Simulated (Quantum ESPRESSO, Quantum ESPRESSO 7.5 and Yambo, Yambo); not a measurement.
**HfS2 (1T monolayer): one start, several treatments of the self-energy**

Wanted: the gap of HfS2 (1T monolayer) under several approximations, with cost.

Main program and level: Quantum ESPRESSO 7.5 and Yambo 5.3.0; PBE and many-body steps on it, plane waves.

## 1. Set-up

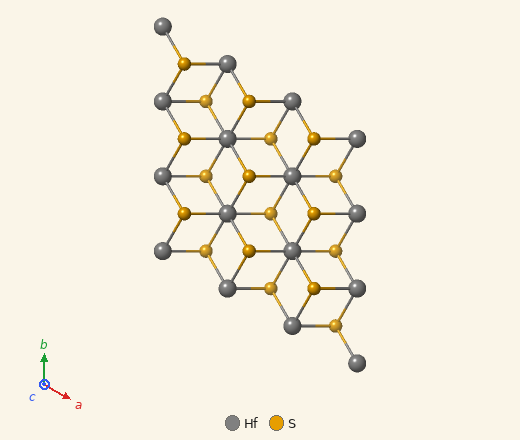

The cell as given, from above (hafnium grey, sulfur orange). 3×3×1 cells are drawn. Some periodic images of atoms are drawn too.

The cell holds 3 atoms: 1 Hf and 2 S. Its edges and angles: a = 3.650 Å, b = 3.650 Å, c = 16.000 Å, α = 90.0°, β = 90.0°, γ = 120.0°. Vacuum lies along c.

The structure was relaxed with PBE. The runs that relaxed it are not among those shown. Spin-orbit coupling is left out unless a step names it.

## 2. Empty states on the mesh, 6×6×1 mesh, 369 bands

This step: Quantum ESPRESSO 7.5; DFT, PBE, plane waves, norm-conserving pseudopotentials.

The sums over transitions need many empty states on a uniform mesh; this step solves for them.

The input, pw.in:

```
&control
  calculation = 'nscf'
  prefix = 'x'
  outdir = 'o'
  pseudo_dir = 'pseudo'
/
&system
  ibrav = 0
  nat = 3
  ntyp = 2
  ecutwfc = 50.0
  nbnd = 369
  force_symmorphic = .true.
/
&electrons
  conv_thr = 1e-9
  electron_maxstep = 80
  diago_full_acc = .true.
  diago_thr_init = 5e-6
/
ATOMIC_SPECIES
  Hf 178.49 Hf.upf
  S 32.06 S.upf
CELL_PARAMETERS angstrom
  3.6503445249 -0.0000000002 0.0000000000
  -1.8251722622 3.1612910912 0.0000000000
  0.0000000000 0.0000000000 16.0000000000
ATOMIC_POSITIONS crystal
  Hf 0.0000000000 0.0000000000 0.5000000000
  S 0.3333333333 0.6666666667 0.5903232012
  S 0.6666666667 0.3333333333 0.4096767988
K_POINTS automatic
  6 6 1 0 0 0
```

Run with:

```
OMP_NUM_THREADS=1 mpirun -n 8 pw.x -nk 4 -in pw.in > pw.out
```

Output:

```text
Program PWSCF v.7.5 starts

     This program is part of the open-source Quantum ESPRESSO suite
     for quantum simulation of materials; please cite
         "P. Giannozzi et al., J. Phys.:Condens. Matter 21 395502 (2009);
         "P. Giannozzi et al., J. Phys.:Condens. Matter 29 465901 (2017);
         "P. Giannozzi et al., J. Chem. Phys. 152 154105 (2020);
     in publications or presentations arising from this work. More details at

     Atomic positions and unit cell read from directory:
     o/x.save/

     Message from routine setup:
[...]
88.8704

          k = 0.0000 0.3849 0.0000 (  7430 PWs)   bands (ev):

[...]
26.8067  27.5049  27.5759  27.7129  27.9133  28.4380  28.8739  29.1191
     [... 35 further rows ...]
    87.4840  87.6784  87.7022  87.7081  87.9098  88.0235  88.0359  88.3192
    88.4058

          k =-0.0000-0.5774 0.0000 (  7426 PWs)   bands (ev):

     [... further k-points ...]

     highest occupied, lowest unoccupied level (ev):    -1.4963   -0.1634

     XML data file, pseudopotentials, collected wavefunctions

=------------------------------------------------------------------------------=
   JOB DONE.
=------------------------------------------------------------------------------=
```

Run time: 49 s. Hardware: 8 MPI ranks of Arm Neoverse V1, shared host; peak memory 1.5 GiB.

Numbers from this step:

| Quantity | Value |
| --- | --- |
| gap | 1.333 eV |
| k of the valence top | 0, 0, 0 |
| k of the conduction bottom | 0, -0.5, 0 |
| least direct gap | 2.101 eV |
| k points computed | 7 |
| lowest point of the top converged band, above the valence top | 88.6349 eV |

On this mesh the gap is 1.333 eV.

The density comes from a self-consistent run that is not shown.

## 3. Conversion and set-up

This step: Yambo 5.3.0; conversion and set-up on PBE, plane waves, norm-conserving pseudopotentials.

The states are converted to the many-body program's format and the q mesh is built.

Run with:

```
(cd o/x.save; p2y > p2y.log; mv SAVE ../..); yambo > setup.log
```

Output:

```text
 Yambo, version 5.3.0

 [02] CORE Variables Setup
 =========================

  [02.01] Unit cells
  ==================

  Cell kind             :  HCP
  Atoms in the cell     :  Hf  S
  number of Hf atoms    :  1
  number of S  atoms    :  2

  List of atomic masses
  Mass of Hf    :  178.4900
  Mass of S     :  32.06000

  List of atomic coordinates    : [cc]
  Hf1       :   0.00000   0.00000  15.11781  order 1
  S1       : -0.29953E-10   3.9826       17.849      order 2
  S2       :   3.44908   1.99132  12.38683  order 3

[...]
BZ  Q-points                                      :   36

 K/Q-points units:
 rlu = crystal or reduced units; cc = cartesian coordinates; iku = interal k-units

 Q [1]          [rlu]:  0.000000  0.000000  0.000000
 Q [2]          [rlu]:  0.92093E-17  0.16667       0.0000
 Q [3]          [rlu]:  0.18419E-16  0.33333       0.0000
 Q [4]          [rlu]: -0.27628E-16 -0.50000       0.0000
 Q [5]          [rlu]:  0.166667  0.166667  0.000000
 Q [6]          [rlu]:  0.166667  0.333333  0.000000
 Q [7]          [rlu]:  0.333333  0.333333  0.000000

  [03.01] X indexes
  =================

   [03.01.01] Sigma indexes
   ========================

 [06] Game Over & Game summary
```

Hardware: 1 MPI rank.

## 4. G0W0, Godby-Needs plasmon pole

G0W0 replaces the xc potential by the self-energy, built once from these orbitals. Only a window of levels is corrected, while the sums run over the empty bands that the input names.

This step: G0W0 on PBE, plane waves, norm-conserving pseudopotentials.

The input, gw2.in:

```
HF_and_locXC
gw0
dyson
ppa
em1d
rim_cut
rim_w
RandQpts= 3000000
RandGvec= 100 RL
CUTGeo= "slab z"
RandGvecW= 9 RL
EXXRLvcs= 50 Ry
VXCRLvcs= 200 Ry
Chimod= "HARTREE"
% BndsRnXp
 1 | 178 |
%
NGsBlkXp= 10.5 Ry
% LongDrXp
 1 | 1 | 0 |
%
% GbndRnge
 1 | 178 |
%
DysSolver= "n"
ExtendOut
PPAPntXp= 27.21138 eV
% QPkrange
 1 | 1 | 11 | 14 |
 4 | 4 | 11 | 14 |
%
```

Run with:

```
OMP_NUM_THREADS=1 mpirun -n 8 yambo -F gw2.in -J gw2 -C gw2 > gw2.log
```

Output:

```text
 Yambo, version 5.3.0

 [02] CORE Variables Setup
 =========================

  [... cell, symmetries and grids as in the set-up ...]

  [02.05] Energies & Occupations
  ==============================

  [X] === General ===
  [X] Electronic Temperature                        :  0.000000  0.000000 [eV K]
  [X] Bosonic    Temperature                        :  0.000000  0.000000 [eV K]
  [X] Finite Temperature mode                       : no
  [X] El. density                                   :  0.12998E+24 [cm-3]
  [X] Fermi Level                                   : -1.496327 [eV]

  [X] === Gaps and Widths ===
  [X] Conduction Band Min                           :  1.332934 [eV]
  [X] Valence Band Max                              :  0.000000 [eV]
  [X] Filled Bands                                  :  12
  [X] Empty Bands                                   :    13   369
  [X] Direct Gap                                    :  2.101190 [eV]
  [X] Direct Gap localized at k                     :  1
  [X] Indirect Gap                                  :  1.332934 [eV]
  [X] Indirect Gap between kpts                     :   1   4
  [X] Last valence band width                       :  1.727532 [eV]
  [X] 1st conduction band width                     :  1.477326 [eV]

 [03] Transferred momenta grid and indexing
 ==========================================

 IBZ Q-points                                      :   7
 BZ  Q-points                                      :   36

 K/Q-points units:
 rlu = crystal or reduced units; cc = cartesian coordinates; iku = interal k-units

 Q [1]          [rlu]:  0.000000  0.000000  0.000000
 Q [2]          [rlu]:  0.92093E-17  0.16667       0.0000
 Q [3]          [rlu]:  0.18419E-16  0.33333       0.0000
 Q [4]          [rlu]: -0.27628E-16 -0.50000       0.0000
 Q [5]          [rlu]:  0.166667  0.166667  0.000000
 Q [6]          [rlu]:  0.166667  0.333333  0.000000
 Q [7]          [rlu]:  0.333333  0.333333  0.000000

 [04] Coloumb potential Random Integration (RIM)
 ===============================================

 Performing RIM of v_slab

  [04.01] RIM initialization
  ==========================

  * Diagonal components only detected *

  8 x (sBL volume)        :  0.044240 [a.u.]
  sBZ random points       :  3000000
  Points outside the sBZ  :  24000829
  RL volume               :  0.199079 [a.u.]
  Integrated volume       :  0.199072 [a.u.]

  [04.02] RIM integrals
  =====================

  Gamma point sphere radius             :  0.041160 [a.u.]
  Points outside the sphere             :  2398884
  [Int_sBZ(q=0) 1/q^2]*(Vol_sBZ)^(-1/3) =:  7.559467
                                 should be <:  7.795600

  Summary of Coulomb integrals for non-metallic bands |Q|[au] RIM/Bare

  Q [1] 0.100000E-4 0.969710 * Q [2] 0.175293 1.032737
  Q [5] 0.303617 1.033899 * Q [3] 0.350587 1.028995
  Q [6] 0.463782 1.019143 * Q [4] 0.525880 1.015250
  Q [7] 0.607234 1.011641
  Non-periodic chartesian directions : none
  Optical renormalization            :  30.23562 [au]
  Polarizability dimension           : length

 [05] Coloumb potential CutOffslab
 =================================

 Cut directionsZ
 Slab Cutoff:Z
 Symmetry test passed : yes

 [WARNING] [Xp] User bands 1-178 break level degeneracy

 [06] Dipoles
 ============

  [06.01] Setup: observables and procedures
  =========================================

  [WARNING] [x,Vnl] slows the Dipoles computation. To neglect it rename the ns.kb_pp file

 [07] Dynamic Dielectric Matrix (PPA)
 ====================================

 [SLK-Inversion]  Pools        :  2
 [SLK-Inversion]  BLACS grid   :  2  2

 [WR./gw2//ndb.pp]---------------------------------------------------------------
  Brillouin Zone Q/K grids (IBZ/BZ)                :    7   36    7   36
  RL vectors                                       :   9439 [WF]
  Coulomb cutoff potential                         : slab z
  Electronic Temperature                           :  0.000000 [K]
  Bosonic    Temperature                           :  0.000000 [K]
[...]
RL vectors in the sum                            :   9439
  [r,Vnl] included                                 : yes
  Field direction                                  :  0.707107E-5  0.707107E-5   0.00000
  BZ energy Double Grid                            : no
  BZ energy DbGd points                            : 0
  BZ Q point size factor                           : -1.000000
  X Optical Averaged directions                    : none

 [08] Local Exchange-Correlation + Non-Local Fock
 ================================================

 [VXC] Plane waves :   59441
 [EXS] Plane waves :   7467

 QP @ state[ 1 ] K range:  1  1
 QP @ state[ 1 ] b range:  11  14
 QP @ state[ 2 ] K range:   4   4
 QP @ state[ 2 ] b range:  11  14

 [xc] Functional : Perdew, Burke & Ernzerhof(X)+Perdew, Burke & Ernzerhof(C)
 [xc] LIBXC used to calculate xc functional
  PP Number of Atomic Species                      :  2
  NLCC RL compoments                               :   59441
  PP Number of Atomic Species                      :  2
  NLCC RL compoments                               :   59441

 [xc] E_xc :  -10.51400 [Ha]
      E_xc :  -21.02800 [Ry]

  Local XC kind (lXC) : Perdew, Burke & Ernzerhof(X)+Perdew, Burke & Ernzerhof(C)
  Non-Local XC kind (nlXC) : Hartree-Fock

  Corrections @ K [1] :  [eV]
 <11|nlXC|11> = -16.01744  0.19564E-17 <11|lXC|11> = -13.59103  0.70806E-16
 <12|nlXC|12> = -16.01744  0.34821E-17 <12|lXC|12> = -13.59103 -0.94408E-16
 <13|nlXC|13> = -7.920624 -0.24395E-17 <13|lXC|13> = -13.30903  0.68717E-33
 <14|nlXC|14> = -7.920612 -0.17915E-17 <14|lXC|14> = -13.30903  0.75527E-15

  Corrections @ K [4] :  [eV]
 <11|nlXC|11> = -15.81068 -0.17136E-16 <11|lXC|11> = -12.60745  0.94408E-16
 <12|nlXC|12> = -16.18620 -0.43198E-17 <12|lXC|12> = -13.17997  0.47204E-16
 <13|nlXC|13> = -7.897412  0.19633E-18 <13|lXC|13> = -12.36546  0.14161E-15
 <14|nlXC|14> = -7.929120  0.52976E-19 <14|lXC|14> = -14.59204  0.23602E-16

 [09] Dyson equation: Newton solver
 ==================================

  [09.01] RIM-W interpolation
  ===========================

  [WARNING] RIM-W works only for 2D semiconductors with slab cutoff
  Found compatible q grid: 2D
  q_min[ 1 ]:  0.16667      0.54922E-11   0.0000     [rlu]
   0.166667  0.083333  0.000000 [iku]
  q_min[ 2 ]:  0.93501E-11  0.16667       0.0000     [rlu]
   0.19894E-10  0.16667       0.0000     [iku]
  G-vectors :   9
  G-vectors loaded:   63
  Number of interpolated frequencies:  2

  Evaluating coefficients q = 0
  Evaluating coefficients q = 0

  [09.02] RIM-W integrals
  =======================

  8 x (sBL volume)        :  0.044240 [a.u.]
  sBZ random points       :  3000000
  Points outside the sBZ  :  24000829
  RL volume               :  0.199079 [a.u.]
  Integrated volume       :  0.199072 [a.u.]

  [09.03] RIM integrals
  =====================

  Comparison between head Wc = W - v averages: < Wc > [au] RIM-W/RIM

   < -Wc [Q = 1] > 0.316722E-1 0.367833E-4 * < -Wc [Q = 2] > 0.004668 0.004483
   < -Wc [Q = 3] > 0.841157E-3 0.824364E-3 * < -Wc [Q = 4] > 0.288962E-3 0.285991E-3
   < -Wc [Q = 5] > 0.001224 0.001194 * < -Wc [Q = 6] > 0.405580E-3 0.400883E-3
   < -Wc [Q = 7] > 0.196062E-3 0.194710E-3

  Comparison between head Wc = W - v averages: < Wc > [au] RIM-W/RIM

   < -Wc [G = 1,G`=0] > 0.316722E-1 0.367833E-4 * < -Wc [G = 2,G`=0] >-0.002128 0.000000
   < -Wc [G = 3,G`=0] >-0.002128 0.000000 * < -Wc [G = 4,G`=0] > 0.506618E-4  0.00000
   < -Wc [G = 5,G`=0] > 0.506420E-4  0.00000 * < -Wc [G = 6,G`=0] > 0.114696E-3  0.00000
   < -Wc [G = 7,G`=0] > 0.114731E-3  0.00000 * < -Wc [G = 8,G`=0] >-0.331331E-4  0.00000
   < -Wc [G = 9,G`=0] >-0.331393E-4  0.00000

 [10] G0W0 (W PPA)
 =================

 [  GW  ] Bands range     :    1  178
 [GW/PPA] G damping       :  0.100000 [eV]

 QP @ state[ 1 ] K range:  1  1
 QP @ state[ 1 ] b range:  11  14
 QP @ state[ 2 ] K range:   4   4
 QP @ state[ 2 ] b range:  11  14

  Sc/G bands                                       :    1  178
  Sc/G damping                                     :  0.100000 ev
  Sc bands terminator                              : no
  Sx RL components                                 :   7467

  QP @ state[ 1 ] K range                          :  1  1
  QP @ state[ 1 ] b range                          :  11  14
  QP @ state[ 2 ] K range                          :   4   4
  QP @ state[ 2 ] b range                          :  11  14
  GF energies kind                                 : Perdew, Burke & Ernzerhof(X)+Perdew, Burke & Ernzerhof(C)
  GF WF`s kind                                     : Perdew, Burke & Ernzerhof(X)+Perdew, Burke & Ernzerhof(C)
  Xs energies kind                                 : Perdew, Burke & Ernzerhof(X)+Perdew, Burke & Ernzerhof(C)
  Xs WF`s kind                                     : Perdew, Burke & Ernzerhof(X)+Perdew, Burke & Ernzerhof(C)

 [14] Game Over & Game summary
```

This step gave:

* G0W0 gap on the points computed: 2.970 eV
* starting gap on the mesh: 1.333 eV
* k of the valence top: 0, 0, 0
* k of the conduction bottom: 0, -0.5, 0
* least direct G0W0 gap on the computed points: 3.969 eV
* Z at the valence top: 0.7562
* Z at the conduction bottom: 0.7718

The gap on the mesh goes from 1.33 eV to 2.97 eV, a correction of +1.64 eV.

(Continued in part 2 of 2.)

[Paths, hosts, dates, memory and timing lines, banners, echoed tables and standing remarks are left out of the program output.]

[Logs are printed without paths, hosts, clocks, repeated set-up lines and the standing remarks that a program may print on its own settings, such as how far it seeks lower states.]

[Runs of the session that timed out or met a known fault of the program may be left out.]

[Hosts, paths, dates, database ids (printed as entryN), source tags and the programs' standing remarks are cut or masked in the printed files.]
